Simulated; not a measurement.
## A breaking trace: 1-atom Rh bridge, between Rh (111) faces with pyramids

Wanted: the geometry, energy and conductance at each step of a pull.

Method: DFT PBE, plane waves, PAW; relaxation of a junction, electrodes held but for their tips, in the first sound run; inputs show where later runs differ.

**1. The starting structure**

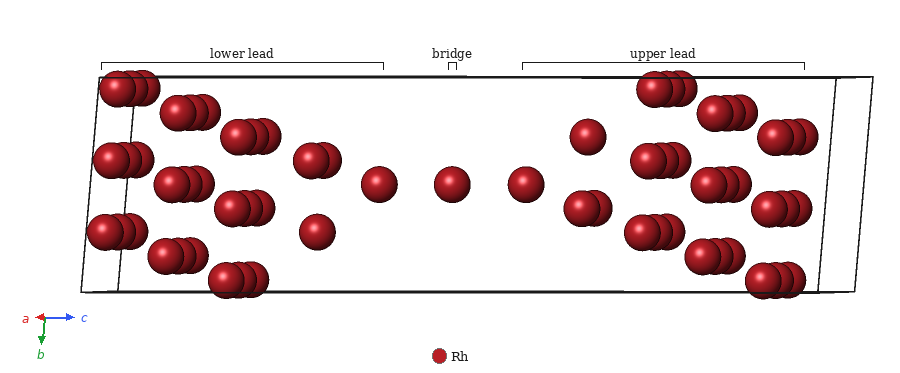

The cell as given, from the side, with the c axis across the page (rhodium red).

The cell holds 63 atoms: 63 Rh. Its edges and angles: a = 8.125 Å, b = 8.125 Å, c = 24.466 Å, α = 90.0°, β = 90.0°, γ = 60.0°. Electrodes: Rh (111) 3x3 face with a four-atom pyramid; the apex atoms were set 4.875 Å apart. Regions: lower lead, 31 atoms (31 Rh); bridge, 1 atom (1 Rh); upper lead, 31 atoms (31 Rh). The structure is stacked along c, and the current runs across the ab planes.

**2. Relaxing the junction, displacement 0 Å**

The bridge and the electrodes' tips relax, while 54 atoms stay at the lead's spacing, so that the ends still repeat as a lead.

Input file input.yaml:

```yaml
crystal:
  lattice:
    - [8.1246569158, 0.0, 0.0]
    - [4.0623284579, 7.0361592861, 0.0]
    - [0.0, 0.0, 24.4664827141]
  atoms:
    - { symbol: Rh, position: [0.722222222, 0.722222222, 0.0] }
    - { symbol: Rh, position: [0.722222222, 0.055555556, 0.0] }
    - { symbol: Rh, position: [0.722222222, 0.388888889, 0.0] }
    - { symbol: Rh, position: [0.055555556, 0.722222222, 0.0] }
    - { symbol: Rh, position: [0.055555556, 0.055555556, 0.0] }
    - { symbol: Rh, position: [0.055555556, 0.388888889, 0.0] }
    - { symbol: Rh, position: [0.388888889, 0.722222222, 0.0] }
    - { symbol: Rh, position: [0.388888889, 0.055555556, 0.0] }
    - { symbol: Rh, position: [0.388888889, 0.388888889, 0.0] }
    - { symbol: Rh, position: [0.833333333, 0.833333333, 0.090378807] }
    - { symbol: Rh, position: [0.833333333, 0.166666667, 0.090378807] }
    - { symbol: Rh, position: [0.833333333, 0.5, 0.090378807] }
    - { symbol: Rh, position: [0.166666667, 0.833333333, 0.090378807] }
    - { symbol: Rh, position: [0.166666667, 0.166666667, 0.090378807] }
    - { symbol: Rh, position: [0.166666667, 0.5, 0.090378807] }
    - { symbol: Rh, position: [0.5, 0.833333333, 0.090378807] }
    - { symbol: Rh, position: [0.5, 0.166666667, 0.090378807] }
    - { symbol: Rh, position: [0.5, 0.5, 0.090378807] }
    - { symbol: Rh, position: [0.944444444, 0.944444444, 0.180757615] }
    - { symbol: Rh, position: [0.944444444, 0.277777778, 0.180757615] }
    - { symbol: Rh, position: [0.944444444, 0.611111111, 0.180757615] }
    - { symbol: Rh, position: [0.277777778, 0.944444444, 0.180757615] }
    - { symbol: Rh, position: [0.277777778, 0.277777778, 0.180757615] }
    - { symbol: Rh, position: [0.277777778, 0.611111111, 0.180757615] }
    - { symbol: Rh, position: [0.611111111, 0.944444444, 0.180757615] }
    - { symbol: Rh, position: [0.611111111, 0.277777778, 0.180757615] }
    - { symbol: Rh, position: [0.611111111, 0.611111111, 0.180757615] }
    - { symbol: Rh, position: [0.388888889, 0.388888889, 0.271136422] }
    - { symbol: Rh, position: [0.722222222, 0.388888889, 0.271136422] }
    - { symbol: Rh, position: [0.388888889, 0.722222222, 0.271136422] }
    - { symbol: Rh, position: [0.5, 0.5, 0.355188713] }
    - { symbol: Rh, position: [0.512308212, 0.5, 0.454810596] }
    - { symbol: Rh, position: [0.5, 0.5, 0.554432479] }
    - { symbol: Rh, position: [0.611111111, 0.611111111, 0.63848477] }
    - { symbol: Rh, position: [0.277777778, 0.611111111, 0.63848477] }
    - { symbol: Rh, position: [0.611111111, 0.277777778, 0.63848477] }
    - { symbol: Rh, position: [0.388888889, 0.388888889, 0.728863578] }
    - { symbol: Rh, position: [0.388888889, 0.722222222, 0.728863578] }
    - { symbol: Rh, position: [0.388888889, 0.055555556, 0.728863578] }
    - { symbol: Rh, position: [0.722222222, 0.388888889, 0.728863578] }
    - { symbol: Rh, position: [0.722222222, 0.722222222, 0.728863578] }
    - { symbol: Rh, position: [0.722222222, 0.055555556, 0.728863578] }
    - { symbol: Rh, position: [0.055555556, 0.388888889, 0.728863578] }
    - { symbol: Rh, position: [0.055555556, 0.722222222, 0.728863578] }
    - { symbol: Rh, position: [0.055555556, 0.055555556, 0.728863578] }
    - { symbol: Rh, position: [0.5, 0.5, 0.819242385] }
    - { symbol: Rh, position: [0.5, 0.833333333, 0.819242385] }
    - { symbol: Rh, position: [0.5, 0.166666667, 0.819242385] }
    - { symbol: Rh, position: [0.833333333, 0.5, 0.819242385] }
    - { symbol: Rh, position: [0.833333333, 0.833333333, 0.819242385] }
    - { symbol: Rh, position: [0.833333333, 0.166666667, 0.819242385] }
    - { symbol: Rh, position: [0.166666667, 0.5, 0.819242385] }
    - { symbol: Rh, position: [0.166666667, 0.833333333, 0.819242385] }
    - { symbol: Rh, position: [0.166666667, 0.166666667, 0.819242385] }
    - { symbol: Rh, position: [0.611111111, 0.611111111, 0.909621193] }
    - { symbol: Rh, position: [0.611111111, 0.944444444, 0.909621193] }
    - { symbol: Rh, position: [0.611111111, 0.277777778, 0.909621193] }
    - { symbol: Rh, position: [0.944444444, 0.611111111, 0.909621193] }
    - { symbol: Rh, position: [0.944444444, 0.944444444, 0.909621193] }
    - { symbol: Rh, position: [0.944444444, 0.277777778, 0.909621193] }
    - { symbol: Rh, position: [0.277777778, 0.611111111, 0.909621193] }
    - { symbol: Rh, position: [0.277777778, 0.944444444, 0.909621193] }
    - { symbol: Rh, position: [0.277777778, 0.277777778, 0.909621193] }
kpoints:
  mp_grid: { grid: [2, 2, 1] }
scf:
  occupations: { method: fermi_dirac, width: 0.1 }
hamiltonian:
  xc: pbe
relax:
  constraints:
    - { sites: [0, 1, 2, 3, 4, 5, 6, 7, 8, 9, 10, 11, 12, 13, 14, 15, 16, 17, 18, 19, 20, 21, 22, 23, 24, 25, 26, 36, 37, 38, 39, 40, 41, 42, 43, 44, 45, 46, 47, 48, 49, 50, 51, 52, 53, 54, 55, 56, 57, 58, 59, 60, 61, 62] }
  f_tol: 0.05
  max_steps: 45
```

Command:

```
> dft run input.yaml --threads 16 --pin off --max-ram 61440MiB --backend cuda --events-out ev --progress --plain --runs-dir out --max-vram 78GiB
```

Numbers of over 12 decimals in the logs are rounded to 6 here.

The log of the run:

```text
Engine: dft, aarch64-unknown-linux-gnu
Pseudopotentials: kind: paw
Pseudopotential: Rh, paw, valence charge 17, recommended cutoff 420 eV (normal), Rh.paw
Functional definition: PBE
  parameter kappa = 0.804
  parameter beta = 0.066725
  exchange = pbe_x(kappa = kappa, mu = beta*pi^2/3)
  correlation = pbe_c(beta = beta)
[...]
Crystal: 63 atoms, lattice volume = 1398.660 Å³
Basis set: ecut = 420 eV, 27327 PW (Γ), exchange–correlation on 120×120×360 points (8 copies of the dense FFT grid, shifted against one another)
Bands: 643, of which v1, the nominal top of the filled ones, is band 536 counted from 1 (535 counted from 0)
Symmetry: 2 space group operations
Space group: C2 (ITA 5), of the structure as read, at distance tolerance 1.1e-4 Å
k-points: 3 of 4
Non-local potential: Rh, projectors of the file, l = 0: 3, l = 1: 2, l = 2: 2, l = 3: 1
PAW form: soft (Blöchl's): semilocal exchange-correlation on the pseudo side does not see the compensation charge
PAW one-centre angular grid: Rh, 590 points (default); XC on 64 Gauss nodes
Initial density: superposition of atomic densities (neutral atoms: chi_scale 0, normalization atom), corrected by the library's trained network
Initial wavefunctions: pseudopotential atomic-orbital guess
[...]
Functional: x = pbe(κ = 0.804, μ = 0.219515), c = pbe(β = 0.066725)
SCF iter   1: F=—  HF=-403355.353831 eV  |F-HF|=—  |Δ(HF+E_count)|=         —  Δρ=1.90e-2  dr2=2.33e1  ethr=1.77e-3  ⟨swp⟩=6.0  Hψ=6439  notcnv=0  defer=75
preconditioner: auto → LDOS  [metal: Δε(μ)=0.021 eV  Ē_g=5.226 eV  σ=0.100 eV  W_gap=0.05  n_scr=434 (ndim 8)  ℏωp=23.6 eV  f_vac=0.305  D(μ)=117.43/eV (n_scr^D=1374)  β→1.0]
SCF iter   2: F=—  HF=-403354.775888 eV  |F-HF|=—  |Δ(HF+E_count)|=   5.78e-1  Δρ=1.80e-2  dr2=1.61e1  ethr=1.77e-3  ⟨swp⟩=2.0  Hψ=2277  notcnv=0  defer=105
[...]
SCF iter  10: F=-403354.835820 eV  HF=-403354.835842 eV  |F-HF|=2.23e-5  |Δ(HF+E_count)|=   4.97e-6  Δρ=2.71e-5  dr2=2.38e-5  ethr=5.84e-9  ⟨swp⟩=3.0  Hψ=6066  notcnv=0
SCF 1 converged in 10 iterations: F = -403354.835820 eV  dr2 = 2.38e-5
  greatest PAW one-centre occupation: 1.000 electrons in one spin orbital (limit 2), on the Rh atom at site 60 (counted from 0), in its partial waves of l = 0
relax step   1: F+E_penalty+E_count = -403354.83581996 eV  Δ(F+E_penalty+E_count) = +0.000e0 eV  max|allowed force component| = 1.233e0 eV/Å  Δτ_max = 0.0000 Å  (10 SCF iters, dr2 threshold 6.25e-5 eV, accepted)
[...]
SCF iter   1: F=—  HF=-403356.092631 eV  |F-HF|=—  |Δ(HF+E_count)|=         —  Δρ=2.96e-2  dr2=4.35e1  ethr=3.10e-3  ⟨swp⟩=4.3  Hψ=4955  notcnv=0  defer=87
preconditioner: auto → LDOS  [metal: Δε(μ)=0.005 eV  Ē_g=5.314 eV  σ=0.100 eV  W_gap=0.01  n_scr=434 (ndim 8)  ℏωp=23.6 eV  f_vac=0.313  D(μ)=109.83/eV (n_scr^D=1252)  β→1.0]
SCF iter   2: F=—  HF=-403355.212277 eV  |F-HF|=—  |Δ(HF+E_count)|=   8.80e-1  Δρ=1.38e-2  dr2=2.95e0  ethr=3.10e-3  ⟨swp⟩=2.0  Hψ=2278  notcnv=0  defer=103
[...]
SCF iter   8: F=-403355.182278 eV  HF=-403355.182301 eV  |F-HF|=2.27e-5  |Δ(HF+E_count)|=   3.49e-6  Δρ=3.25e-5  dr2=2.68e-5  ethr=8.87e-9  ⟨swp⟩=2.0  Hψ=6159  notcnv=0
SCF 2 converged in 8 iterations: F = -403355.182278 eV  dr2 = 2.68e-5
  greatest PAW one-centre occupation: 1.000 electrons in one spin orbital (limit 2), on the Rh atom at site 39 (counted from 0), in its partial waves of l = 0
relax step   2: F+E_penalty+E_count = -403355.18227840 eV  Δ(F+E_penalty+E_count) = -3.465e-1 eV  max|allowed force component| = 1.357e0 eV/Å  Δτ_max = 0.1988 Å  (8 SCF iters, dr2 threshold 9.50e-5 eV, accepted)
[...]
iter 1 solved again at ethr=5.46e-4 eV; its pass at ethr=3.10e-3 eV (dr2=5.85e0 eV) is discarded
[...]
SCF iter   7: F=-403355.451867 eV  HF=-403355.451878 eV  |F-HF|=1.07e-5  |Δ(HF+E_count)|=   4.30e-6  Δρ=2.99e-5  dr2=2.30e-5  ethr=9.34e-9  ⟨swp⟩=2.3  Hψ=6243  notcnv=0
SCF 3 converged in 7 iterations: F = -403355.451867 eV  dr2 = 2.30e-5
relax step   3: F+E_penalty+E_count = -403355.45186701 eV  Δ(F+E_penalty+E_count) = -2.696e-1 eV  max|allowed force component| = 1.266e-1 eV/Å  Δτ_max = 0.0662 Å  (7 SCF iters, dr2 threshold 1.00e-4 eV, accepted)
[...]
relax step   4: F+E_penalty+E_count = -403355.44825393 eV  Δ(F+E_penalty+E_count) = +3.613e-3 eV  max|allowed force component| = 1.157e-1 eV/Å  Δτ_max = 0.1777 Å  (10 SCF iters, rejected (line search))
[...]
relax step   5: F+E_penalty+E_count = -403355.45433434 eV  Δ(F+E_penalty+E_count) = -2.467e-3 eV  max|allowed force component| = 4.543e-2 eV/Å  Δτ_max = 0.0157 Å  (9 SCF iters, accepted)
[...]
relax step   6: F+E_penalty+E_count = -403355.45521041 eV  Δ(F+E_penalty+E_count) = -8.761e-4 eV  max|allowed force component| = 7.832e-3 eV/Å  Δτ_max = 0.0149 Å  (8 SCF iters, accepted)
[...]
SCF 7 converged in 7 iterations: F = -403355.455314 eV  dr2 = 9.53e-8
relax step   7: F+E_penalty+E_count = -403355.45531444 eV  Δ(F+E_penalty+E_count) = -1.040e-4 eV  max|allowed force component| = 4.620e-3 eV/Å  Δτ_max = 0.0183 Å  (7 SCF iters, accepted)
SCF converged after 7 iterations
[...]
- { symbol: Rh, position: [0.722222222, 0.055555556, -2.1428570624275927e-10] }
    - { symbol: Rh, position: [0.722222222, 0.388888889, -2.1428570624275927e-10] }
    - { symbol: Rh, position: [0.055556, 0.722222, -2.1428570624275927e-10] }
    - { symbol: Rh, position: [0.055556, 0.055555556, -2.1428570624275927e-10] }
    - { symbol: Rh, position: [0.055556, 0.388888889, -2.1428570624275927e-10] }
    - { symbol: Rh, position: [0.388889, 0.722222, -2.1428570624275927e-10] }
    - { symbol: Rh, position: [0.388889, 0.055555556, -2.1428570624275927e-10] }
    - { symbol: Rh, position: [0.388889, 0.388888889, -2.1428570624275927e-10] }
    - { symbol: Rh, position: [0.833333, 0.833333333, 0.090379] }
    - { symbol: Rh, position: [0.833333, 0.166666667, 0.090379] }
    - { symbol: Rh, position: [0.833333, 0.5, 0.090379] }
    - { symbol: Rh, position: [0.166667, 0.833333333, 0.090379] }
    - { symbol: Rh, position: [0.166667, 0.166666667, 0.090379] }
    - { symbol: Rh, position: [0.166667, 0.5, 0.090379] }
    - { symbol: Rh, position: [0.500000, 0.833333333, 0.090379] }
    - { symbol: Rh, position: [0.500000, 0.166666667, 0.090379] }
    - { symbol: Rh, position: [0.5, 0.5, 0.090379] }
    - { symbol: Rh, position: [0.9444444445, 0.944444444, 0.180758] }
    - { symbol: Rh, position: [0.944444, 0.277777778, 0.180758] }
    - { symbol: Rh, position: [0.944444, 0.611111111, 0.180758] }
    - { symbol: Rh, position: [0.277777778, 0.944444444, 0.180758] }
    - { symbol: Rh, position: [0.277778, 0.277777778, 0.180758] }
    - { symbol: Rh, position: [0.277778, 0.611111111, 0.180758] }
    - { symbol: Rh, position: [0.611111, 0.944444444, 0.180758] }
    - { symbol: Rh, position: [0.611111111, 0.277777778, 0.180758] }
    - { symbol: Rh, position: [0.611111111, 0.611111111, 0.180758] }
    - { symbol: Rh, position: [0.395119, 0.395087, 0.267261] }
    - { symbol: Rh, position: [0.709199, 0.395592, 0.267458] }
    - { symbol: Rh, position: [0.395519, 0.709440, 0.267378] }
    - { symbol: Rh, position: [0.498404, 0.500077, 0.355920] }
    - { symbol: Rh, position: [0.518473, 0.5, 0.454811] }
    - { symbol: Rh, position: [0.498481, 0.499923, 0.553701] }
    - { symbol: Rh, position: [0.604791, 0.604408, 0.642163] }
    - { symbol: Rh, position: [0.290206, 0.604913, 0.642360] }
    - { symbol: Rh, position: [0.604959, 0.290560, 0.642243] }
    - { symbol: Rh, position: [0.388889, 0.388888889, 0.728864] }
    - { symbol: Rh, position: [0.388889, 0.722222, 0.728864] }
    - { symbol: Rh, position: [0.388889, 0.055555556, 0.728864] }
    - { symbol: Rh, position: [0.722222222, 0.388888889, 0.728864] }
    - { symbol: Rh, position: [0.722222, 0.722222, 0.728864] }
[...]
- { symbol: Rh, position: [0.166667, 0.5, 0.819242] }
    - { symbol: Rh, position: [0.166667, 0.833333333, 0.819242] }
    - { symbol: Rh, position: [0.166667, 0.166666667, 0.819242] }
    - { symbol: Rh, position: [0.611111111, 0.611111111, 0.909621] }
    - { symbol: Rh, position: [0.611111, 0.944444444, 0.909621] }
    - { symbol: Rh, position: [0.611111111, 0.277777778, 0.909621] }
    - { symbol: Rh, position: [0.944444, 0.611111111, 0.909621] }
    - { symbol: Rh, position: [0.9444444445, 0.944444444, 0.909621] }
    - { symbol: Rh, position: [0.944444, 0.277777778, 0.909621] }
    - { symbol: Rh, position: [0.277778, 0.611111111, 0.909621] }
    - { symbol: Rh, position: [0.277777778, 0.944444444, 0.909621] }
    - { symbol: Rh, position: [0.277778, 0.277777778, 0.909621] }
```

The job ended after 9.6 s (1 × NVIDIA GB200 with 16 threads of Arm Neoverse V2, shared host; peak memory 1.6 GiB).

The steps of the relaxation:

```
step  energy less that of the first step (eV)  largest force component (eV/Å)
   1                                   0.0000                          1.2327
   2                                  -0.3465                          1.3573
   3                                  -0.6160                          0.1266
   4                                  -0.6124                          0.1157
   5                                  -0.6185                          0.0454
   6                                  -0.6194                          0.0078
   7                                  -0.6195                          0.0046
```

Relaxation step 4 was tried and not accepted.

Forces are held to the 2 operations that the run works with; a distortion that breaks them can't arise in this run.

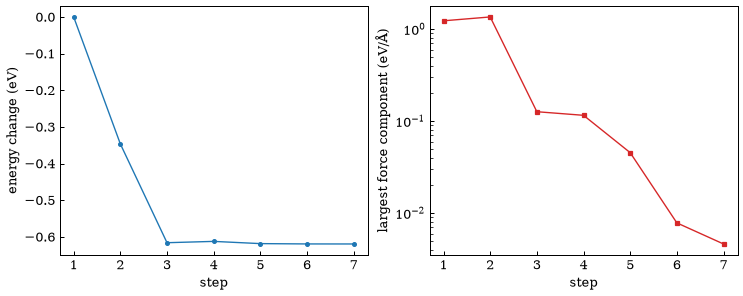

Energy and largest force along the relaxation.

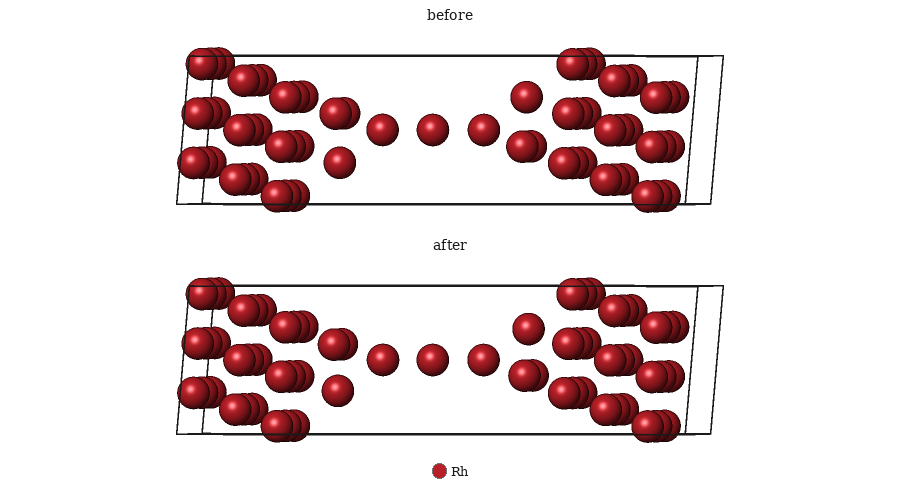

Before and after, at one scale.

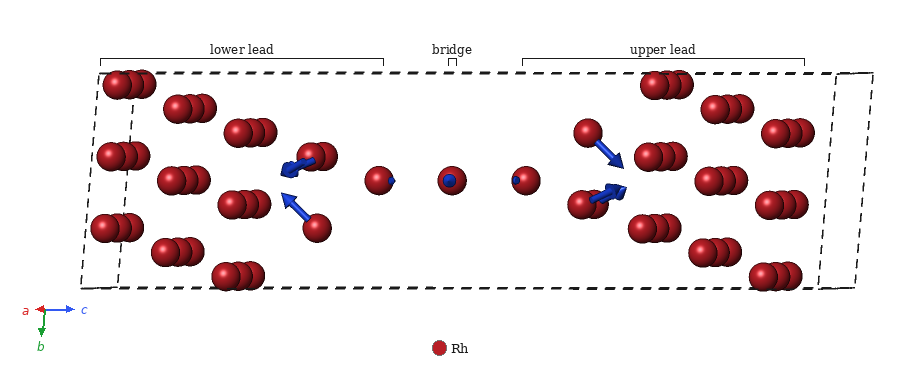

Displacements in the relaxation, exaggerated; the longest in the cell stands for 0.13 Å.

The atoms that moved most (Å):

```
atom      dx      dy      dz  length
Rh35   0.076  -0.044   0.095   0.129
Rh28   0.076   0.044  -0.095   0.129
Rh36   0.002   0.090   0.092   0.129
Rh30   0.002  -0.090  -0.092   0.129
Rh34  -0.079  -0.047   0.090   0.128
Rh29  -0.079   0.047  -0.090   0.128
Rh32   0.050   0.000   0.000   0.050
Rh31  -0.013   0.001   0.018   0.022
```

Numbers from this step:

| Quantity | Value |
| --- | --- |
| energy at zero smearing | -403353.5463 eV |

The largest force component on a free atom ends at 0.005 eV/Å, under the limit of 0.05. The apex atoms end 4.84 Å apart, and their nearest bridge atoms lie at 2.42 Å (Rh–Rh) and 2.42 Å (Rh–Rh).

(Continued in part 2 of 7.)

[Logs are printed without paths, hosts, clocks, repeated set-up lines and the standing remarks that a program may print on its own settings, such as how far it seeks lower states.]

[Hosts, paths, dates, database ids (printed as entryN), source tags and the programs' standing remarks are cut or masked in the printed files.]
